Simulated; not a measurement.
# What MgPbS3 in P4_2/mmc, a phase reached by a soft mode distorts into, part 2 of 3

Aim: this structure of MgPbS3 in P4_2/mmc, a phase reached by a soft mode is to be tested for unstable modes, and one is followed downhill.

DFT PBEsol, scalar-relativistic, plane waves, PAW; PAW set soft_1.

So far. Step 4 (The mode frozen in, largest atomic shift 0.6 Å): The run ends at a pressure of -0.16 GPa, with forces up to 0.21 eV/Å. Step 5 (Energy along the mode, all amplitudes (two of the runs …): The lowest of the steps tried is the last one, at 0.6 Å, 16.6 meV/atom below the parent; the bottom of the well need not coincide with a step.

The structure was built from a prototype and need not be the compound's stable phase.

**6. Relaxing from the distorted cell**

Starting from the lowest point found, all atoms and the cell are let go, so that strain and other modes of the same symmetry can join in.

Input file input.yaml:

```yaml
crystal:
  lattice:
    - [3.7482976777, 0.0, 0.0]
    - [0.0, 3.7482976777, 0.0]
    - [0.0, 0.0, 16.3263112573]
  atoms:
    - { symbol: Mg, position: [0.1320854598, 0.0070045375, 0.5] }
    - { symbol: Mg, position: [-0.0070045375, -0.1320854598, 0.0] }
    - { symbol: Pb, position: [0.4805133911, 0.5194866089, 0.25] }
    - { symbol: Pb, position: [0.4805133911, 0.5194866089, 0.75] }
    - { symbol: S, position: [0.4933460736, 0.3400656901, 0.0] }
    - { symbol: S, position: [0.6599343099, 0.5066539264, 0.5] }
    - { symbol: S, position: [0.52155931, 0.0196723823, 0.3565938527] }
    - { symbol: S, position: [0.52155931, 0.0196723823, 0.6434061473] }
    - { symbol: S, position: [-0.0196723823, 0.47844069, 0.1434061473] }
    - { symbol: S, position: [-0.0196723823, 0.47844069, 0.8565938527] }
kpoints:
  mp_grid: { grid: [10, 10, 4] }
hamiltonian:
  xc: pbesol
  pseudopotentials: { kind: paw, paw: { folder: soft_1 }, xc_functional: pbe }
scf:
  occupations: { method: methfessel_paxton, width: 0.2 }
output:
  forces: true
  stress: true
  eigenvalues: true
relax:
  adjacent_minimum: "off"
  f_tol: 0.002
  max_steps: 120
  cell: { stress_tol: 0.03 }
```

The run is started by

```
$ dft run input.yaml --threads 8 --pin off --max-ram 16384MiB --backend cpu --events-out ev --progress --plain --runs-dir out
```

Numbers of over 12 decimals in the logs are rounded to 6 here.

Output:

```text
[...]
Crystal: 10 atoms, lattice volume = 229.380 Å³
Basis set: ecut = 420 eV, 4447 PW (Γ), exchange–correlation on 54×54×240 points (8 copies of the dense FFT grid, shifted against one another)
Bands: 52, of which v1, the nominal top of the filled ones, is band 42 counted from 1 (41 counted from 0)
Symmetry: 4 space group operations
[...]
k-points: 93 of 400 (time reversal used)
[...]
SCF iter   1: F=—  HF=-32655.764663 eV  |F-HF|=—  |Δ(HF+E_count)|=         —  Δρ=4.16e-2  dr2=1.72e1  ethr=3.10e-3  ⟨swp⟩=10.3  Hψ=25845  notcnv=0
[...]
SCF iter   9: F=-32652.116388 eV  HF=-32652.116388 eV  |F-HF|=1.98e-9  |Δ(HF+E_count)|=   1.04e-7  S|Δr|=    0.00e0  Δρ=1.60e-6  dr2=1.25e-8  ethr=1.19e-10  ⟨swp⟩=16.5  Hψ=27532  notcnv=0
SCF 1 converged in 9 iterations: F = -32652.116388 eV  dr2 = 1.25e-8
[...]
relax step   1: F+E_penalty+E_count = -32652.11638776 eV  Δ(F+E_penalty+E_count) = +0.000e0 eV  max|allowed force component| = 1.490e-1 eV/Å  Δτ_max = 0.0000 Å  P = -0.161 GPa  Ω = 229.380 Å³  (9 SCF iters, dr2 threshold 1.00e-7 eV, accepted)
Crystal: 10 atoms, lattice volume = 229.056 Å³
Basis set: ecut = 420 eV, 4445 PW (Γ), exchange–correlation on 54×54×240 points (8 copies of the dense FFT grid, shifted against one another)
[...]
iter 1 solved again at ethr=2.25e-4 eV; its pass at ethr=3.10e-3 eV (dr2=1.89e-1 eV) is discarded
[...]
SCF iter   6: F=-32652.272690 eV  HF=-32652.272690 eV  |F-HF|=6.87e-8  |Δ(HF+E_count)|=   3.56e-6  S|Δr|=    0.00e0  Δρ=1.42e-5  dr2=5.07e-7  ethr=1.19e-9  ⟨swp⟩=11.0  Hψ=26079  notcnv=0
SCF 2 converged in 6 iterations: F = -32652.272690 eV  dr2 = 5.07e-7
relax step   2: F+E_penalty+E_count = -32652.27269004 eV  Δ(F+E_penalty+E_count) = -1.563e-1 eV  max|allowed force component| = 1.674e-1 eV/Å  Δτ_max = 0.1788 Å  P = -0.292 GPa  Ω = 229.056 Å³  energy of the carried Pulay correction = +4.205e-5 eV  (6 SCF iters, dr2 threshold 1.00e-6 eV, accepted)
Crystal: 10 atoms, lattice volume = 226.896 Å³
Basis set: ecut = 420 eV, 4397 PW (Γ), exchange–correlation on 54×54×240 points (8 copies of the dense FFT grid, shifted against one another)
[...]
SCF iter   8: F=-32652.449239 eV  HF=-32652.449239 eV  |F-HF|=1.36e-7  |Δ(HF+E_count)|=   2.25e-7  S|Δr|=    0.00e0  Δρ=4.64e-6  dr2=2.11e-7  ethr=1.19e-9  ⟨swp⟩=9.0  Hψ=23209  notcnv=0
SCF 3 converged in 8 iterations: F = -32652.449239 eV  dr2 = 2.11e-7
relax step   3: F+E_penalty+E_count = -32652.44923892 eV  Δ(F+E_penalty+E_count) = -1.765e-1 eV  max|allowed force component| = 1.842e-1 eV/Å  Δτ_max = 0.1951 Å  P = -0.364 GPa  Ω = 226.896 Å³  energy of the carried Pulay correction = +3.240e-4 eV  (8 SCF iters, dr2 threshold 1.00e-6 eV, accepted)
[... from here on, the SCF cycles and remarks between the steps are left out ...]
relax step   4: F+E_penalty+E_count = -32652.58101505 eV  Δ(F+E_penalty+E_count) = -1.318e-1 eV  max|allowed force component| = 2.903e-1 eV/Å  Δτ_max = 0.1947 Å  P = +0.115 GPa  Ω = 221.292 Å³  energy of the carried Pulay correction = +1.068e-3 eV  (7 SCF iters, dr2 threshold 1.00e-6 eV, accepted)
relax step   5: F+E_penalty+E_count = -32652.66178494 eV  Δ(F+E_penalty+E_count) = -8.077e-2 eV  max|allowed force component| = 1.213e-1 eV/Å  Δτ_max = 0.1968 Å  P = -0.155 GPa  Ω = 219.379 Å³  energy of the carried Pulay correction = +1.326e-3 eV  (8 SCF iters, dr2 threshold 1.00e-6 eV, accepted)
relax step   6: F+E_penalty+E_count = -32652.66270883 eV  Δ(F+E_penalty+E_count) = -9.239e-4 eV  max|allowed force component| = 1.365e-1 eV/Å  Δτ_max = 0.0664 Å  P = -0.274 GPa  Ω = 218.241 Å³  energy of the carried Pulay correction = +1.480e-3 eV  (7 SCF iters, dr2 threshold 9.20e-7 eV, accepted)
relax step   7: F+E_penalty+E_count = -32652.67524035 eV  Δ(F+E_penalty+E_count) = -1.253e-2 eV  max|allowed force component| = 2.826e-2 eV/Å  Δτ_max = 0.0729 Å  P = +0.311 GPa  Ω = 217.073 Å³  energy of the carried Pulay correction = +1.640e-3 eV  (6 SCF iters, dr2 threshold 1.00e-6 eV, accepted)
relax step   8: F+E_penalty+E_count = -32652.68233812 eV  Δ(F+E_penalty+E_count) = -7.098e-3 eV  max|allowed force component| = 3.531e-2 eV/Å  Δτ_max = 0.0340 Å  P = -0.057 GPa  Ω = 217.781 Å³  energy of the carried Pulay correction = +1.543e-3 eV  (6 SCF iters, dr2 threshold 8.69e-7 eV, accepted)
relax step   9: F+E_penalty+E_count = -32652.68948823 eV  Δ(F+E_penalty+E_count) = -7.150e-3 eV  max|allowed force component| = 4.626e-2 eV/Å  Δτ_max = 0.0566 Å  P = -0.136 GPa  Ω = 217.320 Å³  energy of the carried Pulay correction = +1.606e-3 eV  (7 SCF iters, dr2 threshold 1.77e-7 eV, accepted)
relax step  10: F+E_penalty+E_count = -32652.69062562 eV  Δ(F+E_penalty+E_count) = -1.137e-3 eV  max|allowed force component| = 5.493e-2 eV/Å  Δτ_max = 0.0564 Å  P = +0.039 GPa  Ω = 215.356 Å³  energy of the carried Pulay correction = +1.876e-3 eV  (7 SCF iters, dr2 threshold 1.34e-7 eV, accepted)
relax step  11: F+E_penalty+E_count = -32652.69338320 eV  Δ(F+E_penalty+E_count) = -2.758e-3 eV  max|allowed force component| = 9.128e-3 eV/Å  Δτ_max = 0.0257 Å  P = -0.023 GPa  Ω = 216.224 Å³  energy of the carried Pulay correction = +1.757e-3 eV  (6 SCF iters, dr2 threshold 1.89e-7 eV, accepted)
relax step  12: F+E_penalty+E_count = -32652.69378033 eV  Δ(F+E_penalty+E_count) = -3.971e-4 eV  max|allowed force component| = 3.459e-3 eV/Å  Δτ_max = 0.0077 Å  P = -0.013 GPa  Ω = 216.149 Å³  energy of the carried Pulay correction = +1.767e-3 eV  (6 SCF iters, dr2 threshold 2.98e-8 eV, accepted)
relax step  13: F+E_penalty+E_count = -32652.69406947 eV  Δ(F+E_penalty+E_count) = -2.891e-4 eV  max|allowed force component| = 1.031e-2 eV/Å  Δτ_max = 0.0154 Å  P = +0.038 GPa  Ω = 215.981 Å³  energy of the carried Pulay correction = +1.790e-3 eV  (7 SCF iters, dr2 threshold 1.46e-8 eV, accepted)
relax step  14: F+E_penalty+E_count = -32652.69419166 eV  Δ(F+E_penalty+E_count) = -1.222e-4 eV  max|allowed force component| = 4.204e-3 eV/Å  Δτ_max = 0.0048 Å  P = +0.022 GPa  Ω = 215.964 Å³  energy of the carried Pulay correction = +1.792e-3 eV  (7 SCF iters, dr2 threshold 6.64e-9 eV, accepted)
relax step  15: F+E_penalty+E_count = -32652.69418811 eV  Δ(F+E_penalty+E_count) = +3.551e-6 eV  max|allowed force component| = 1.862e-3 eV/Å  Δτ_max = 0.0022 Å  P = +0.007 GPa  Ω = 216.014 Å³  energy of the carried Pulay correction = +1.785e-3 eV  (5 SCF iters, dr2 threshold 3.53e-9 eV, accepted)
relax step  16: F+E_penalty+E_count = -32652.69419778 eV  Δ(F+E_penalty+E_count) = -9.670e-6 eV  max|allowed force component| = 1.601e-3 eV/Å  Δτ_max = 0.0025 Å  P = -0.005 GPa  Ω = 216.054 Å³  energy of the carried Pulay correction = +1.780e-3 eV  (8 SCF iters, accepted)
Basis set: ecut = 420 eV, 4251 PW (Γ), exchange–correlation on 54×54×216 points (8 copies of the dense FFT grid, shifted against one another)
[...]
SCF iter   6: F=-32652.692969 eV  HF=-32652.692969 eV  |F-HF|=0.00e0  |Δ(HF+E_count)|=  4.37e-11  S|Δr|=    0.00e0  Δρ=4.52e-8  dr2=6.43e-12  ethr=1.00e-12  ⟨swp⟩=5.0  Hψ=17175  notcnv=0
SCF 17 converged in 6 iterations: F = -32652.692969 eV  dr2 = 6.43e-12
relax step  17: F+E_penalty+E_count = -32652.69296857 eV  Δ(F+E_penalty+E_count) = +1.229e-3 eV  max|allowed force component| = 1.556e-3 eV/Å  Δτ_max = 0.0000 Å  P = -0.006 GPa  Ω = 216.054 Å³  stress off target by 1.20e-2 GPa  SCF on the basis re-selected at this cell (its energy is not comparable with the rows above)  (6 SCF iters)
basis re-selected at this cell: Δ(F+E_penalty+E_count) = +1.229e-3 eV, ΔP = -0.001 GPa vs the last step (what re-selecting the basis moved, of the pressure what is left beyond the Pulay correction that the steps carried, after the strain that the cell walked since its last selection, with what the two solves' SCF thresholds leave and, on support functions, any second-order correction that the steps lacked; it is no measure of the basis error at this ecutwfc). The dense FFT grid was sized anew with the basis: this SCF ran on 27×27×108 points, the steps before it on 27×27×120, so part of this shift can come from that change (see relax.cell in the input reference). [rest of the remark cut]
SCF converged after 6 iterations
[...]
Free energy (F): -32652.692969 eV
[...]
Internal energy: -32652.697408 eV  (E = F + TS)
E sigma→0 (E₀):  -32652.694078 eV
Entropy (-TS):   0.004439 eV (0.444 meV/atom)
Fermi energy:    7.165068 eV
[...]
--- Forces (eV/Å), atoms counted from 1 ---
  atom   1  Mg     0.00071167     0.00018047    -0.00000000
  atom   2  Mg    -0.00018047    -0.00071167     0.00000000
  atom   3  Pb     0.00155585    -0.00155585    -0.00000000
  atom   4  Pb     0.00155585    -0.00155585     0.00000000
  atom   5  S     -0.00028454    -0.00055095    -0.00000000
  atom   6  S      0.00055095     0.00028454     0.00000000
  atom   7  S     -0.00149122     0.00046338    -0.00050136
  atom   8  S     -0.00149122     0.00046338     0.00050136
  atom   9  S     -0.00046338     0.00149122     0.00050136
  atom  10  S     -0.00046338     0.00149122    -0.00050136
  max |Σ_I F_I| component: 1.27e-7 eV/Å
--- Stress (GPa, compression-positive) ---
       -0.003271       0.008634      -0.000000
        0.008634      -0.003271      -0.000000
       -0.000000      -0.000000      -0.011996
  P = ⅓ Tr σ = -0.0062 GPa (-0.062 kbar)
--- Band table (eV; the first three rows and the last of 93) ---
  k-point 0: bands = [... 38 lower, 5.8960, 5.9889, 6.3913, 7.0304, 7.5404, 8.8244, 9.1563, 9.3849, ... 6 higher]
  k-point 1: bands = [... 38 lower, 5.8508, 5.9397, 6.4658, 6.8900, 7.7359, 8.5440, 9.3271, 9.4170, ... 6 higher]
  k-point 2: bands = [... 38 lower, 5.8507, 5.8507, 6.6567, 6.6567, 8.1208, 8.1208, 9.4381, 9.4381, ... 6 higher]
  k-point 92: bands = [... 38 lower, 5.1940, 5.1940, 5.5310, 5.5310, 7.5736, 7.5736, 9.1163, 9.1163, ... 6 higher]
--- Relaxed structure (16 steps of the walk, 16 accepted, 1 SCFs on fresh bases) ---
  F+E_penalty+E_count = -32652.69296857 eV   max|allowed force component| = 1.556e-3 eV/Å   (the final SCF, on the basis selected at the relaxed cell)
  cell:  # Å, volume = 216.0536 Å³
    - [3.780451, 0.118773, 0.0]
    - [0.118773, 3.780451, 0.0]
    - [0.0, 0.0, 15.132237]
  atoms:
    - { symbol: Mg, position: [0.285080, -0.025215, 0.5] }
    - { symbol: Mg, position: [0.025215, -0.285080, 0] }
    - { symbol: Pb, position: [0.340996, 0.659004, 0.25] }
    - { symbol: Pb, position: [0.340996, 0.659004, 0.75] }
    - { symbol: S, position: [0.503050, 0.171985, 0] }
    - { symbol: S, position: [0.828015, 0.496950, 0.5] }
    - { symbol: S, position: [0.588784, 0.128880, 0.356038] }
    - { symbol: S, position: [0.588784, 0.128880, 0.643962] }
    - { symbol: S, position: [-0.128880, 0.411216, 0.143962] }
    - { symbol: S, position: [-0.128880, 0.411216, 0.856038] }
```

Elapsed: 4.2 min, on 8 threads of Arm Neoverse V1, shared host; peak memory 1.3 GiB; 33 min of CPU time.

Step by step:

```
step  energy less that of the first step (eV)  largest force component (eV/Å)  pressure (GPa)  volume (Å³)
   1                                   0.0000                          0.1490           -0.16       229.38
   2                                  -0.1563                          0.1674           -0.29       229.06
   3                                  -0.3329                          0.1842           -0.36       226.90
   4                                  -0.4646                          0.2903            0.12       221.29
   5                                  -0.5454                          0.1213           -0.16       219.38
   6                                  -0.5463                          0.1365           -0.27       218.24
   7                                  -0.5589                          0.0283            0.31       217.07
   8                                  -0.5660                          0.0353           -0.06       217.78
   9                                  -0.5731                          0.0463           -0.14       217.32
  10                                  -0.5742                          0.0549            0.04       215.36
  11                                  -0.5770                          0.0091           -0.02       216.22
  12                                  -0.5774                          0.0035           -0.01       216.15
  13                                  -0.5777                          0.0103            0.04       215.98
  14                                  -0.5778                          0.0042            0.02       215.96
  15                                  -0.5778                          0.0019            0.01       216.01
  16                                  -0.5778                          0.0016            0.00       216.05
 17*                                  -0.5766                          0.0016           -0.01       216.05
```

Relaxation steps marked * repeat the geometry before them on a plane-wave basis chosen anew for their cell, so energy and pressure can jump there.

The run keeps the 4 symmetry operations that it works with, so distortions that break them were not tested.

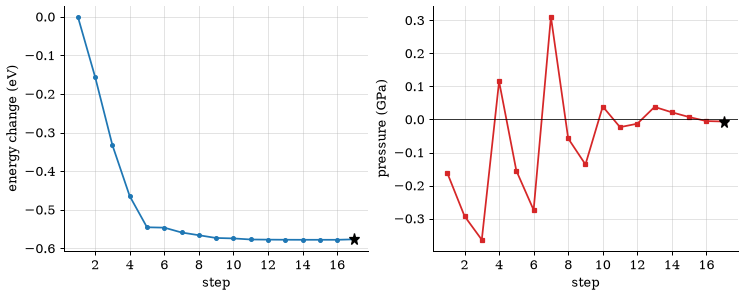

Energy and pressure along the relaxation. Stars mark steps on a basis chosen anew.

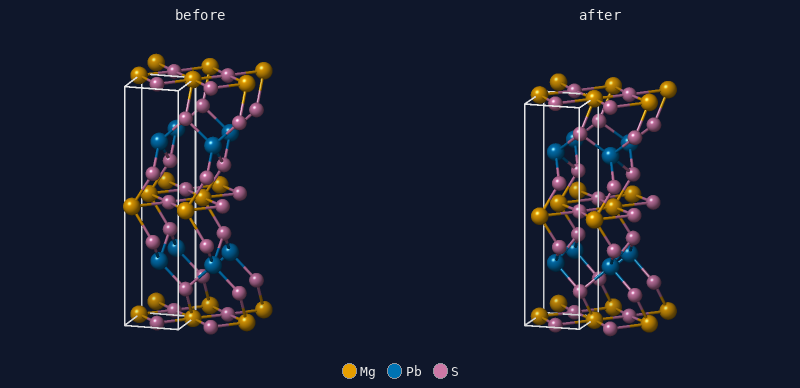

Before and after, at one scale.

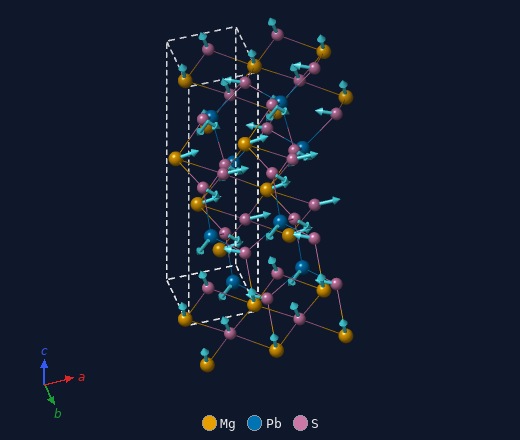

Displacements in the relaxation, exaggerated, measured against the changing cell; the longest in the cell stands for 0.72 Å. 2×2×1 cells are drawn. Some periodic images of atoms are drawn too.

```csv
"conventional cell, symmetrised",before,after,change
a (Å),16.326,15.132,-7.3 %
b (Å),5.301,5.514,+4.0 %
c (Å),5.301,5.178,-2.3 %
volume (Å³/atom),22.94,21.61,-5.8 %
```

The atoms that moved most (Å, as changes of fractional coordinates times the final cell):

```csv
atom,dx,dy,dz,length
Pb4,-0.511,0.511,0.000,0.722
Pb3,-0.511,0.511,0.000,0.722
S6,0.634,-0.017,0.000,0.634
S5,0.017,-0.634,0.000,0.634
Mg1,0.575,-0.104,0.000,0.584
Mg2,0.104,-0.575,0.000,0.584
S10,-0.421,-0.267,-0.008,0.499
S9,-0.421,-0.267,0.008,0.499
```

This step gave:

```
pressure        : -0.006179 GPa
volume per atom : 21.61 Å³
```

The distorted start has space group Ama2; the relaxation ends in Ama2.

**7. The new phase in its own primitive cell**

The relaxed structure is symmetrised, reduced to its primitive cell and relaxed tightly, as its phonons need.

Input file input.yaml:

```yaml
crystal:
  lattice:
    - [15.1322370815, 0.0, 0.0]
    - [0.0, 2.7571676282, 2.5891974389]
    - [0.0, -2.7571676282, 2.5891974389]
  atoms:
    - { symbol: Mg, position: [0.25, 0.2850797655, 0.0252149588] }
    - { symbol: Mg, position: [0.75, 0.0252149588, 0.2850797655] }
    - { symbol: Pb, position: [0.5, 0.3409960823, 0.3409960823] }
    - { symbol: Pb, position: [0.0, 0.3409960823, 0.3409960823] }
    - { symbol: S, position: [0.75, 0.5030503545, 0.8280152915] }
    - { symbol: S, position: [0.25, 0.8280152915, 0.5030503545] }
    - { symbol: S, position: [0.3939617308, 0.5887842147, 0.8711204896] }
    - { symbol: S, position: [0.1060382692, 0.5887842147, 0.8711204896] }
    - { symbol: S, position: [0.6060382692, 0.8711204896, 0.5887842147] }
    - { symbol: S, position: [0.8939617308, 0.8711204896, 0.5887842147] }
kpoints:
  mp_grid: { grid: [4, 10, 10] }
hamiltonian:
  xc: pbesol
  pseudopotentials: { kind: paw, paw: { folder: soft_1 }, xc_functional: pbe }
scf:
  occupations: { method: methfessel_paxton, width: 0.2 }
output:
  forces: true
  stress: true
  eigenvalues: true
relax:
  adjacent_minimum: "off"
  f_tol: 0.001
  max_steps: 60
  cell: { stress_tol: 0.01 }
```

Output:

```text
[...]
Crystal: 10 atoms, lattice volume = 216.054 Å³
Basis set: ecut = 420 eV, 4251 PW (Γ), exchange–correlation on 216×54×54 points (8 copies of the dense FFT grid, shifted against one another)
Bands: 52, of which v1, the nominal top of the filled ones, is band 42 counted from 1 (41 counted from 0)
Symmetry: 4 space group operations
[...]
- { symbol: Pb, position: [0.5, 0.341129, 0.341129] }
    - { symbol: Pb, position: [0, 0.341129, 0.341129] }
    - { symbol: S, position: [0.75, 0.502971, 0.827952] }
    - { symbol: S, position: [0.25, 0.827952, 0.502971] }
    - { symbol: S, position: [0.393970, 0.588574, 0.871302] }
    - { symbol: S, position: [0.106030, 0.588574, 0.871302] }
    - { symbol: S, position: [0.606030, 0.871302, 0.588574] }
    - { symbol: S, position: [0.893970, 0.871302, 0.588574] }
[key lines of the parts left out:]
SCF converged after 6 iterations
Free energy (F): -32652.692976 eV
Fermi energy:    7.164175 eV
P = ⅓ Tr σ = -0.0002 GPa (-0.002 kbar)
```

Wall time 84 s (8 threads); peak memory 1.2 GiB; 11 min of CPU time.

Little changed from the start: no atom moved by 0.005 Å and no cell edge by 0.1 %.

Numbers from this step:

```
pressure : -1.60e-4 GPa
```

The largest force component left is 0.65 meV/Å and the pressure is 0.000 GPa, within the tolerances set. The cell now holds 21.61 Å³/atom.

(Continued in part 3 of 3.)

[Logs are printed without paths, hosts, clocks, repeated set-up lines and the standing remarks that a program may print on its own settings, such as how far it seeks lower states.]

[Hosts, paths, dates, database ids (printed as entryN), source tags and the programs' standing remarks are cut or masked in the printed files.]
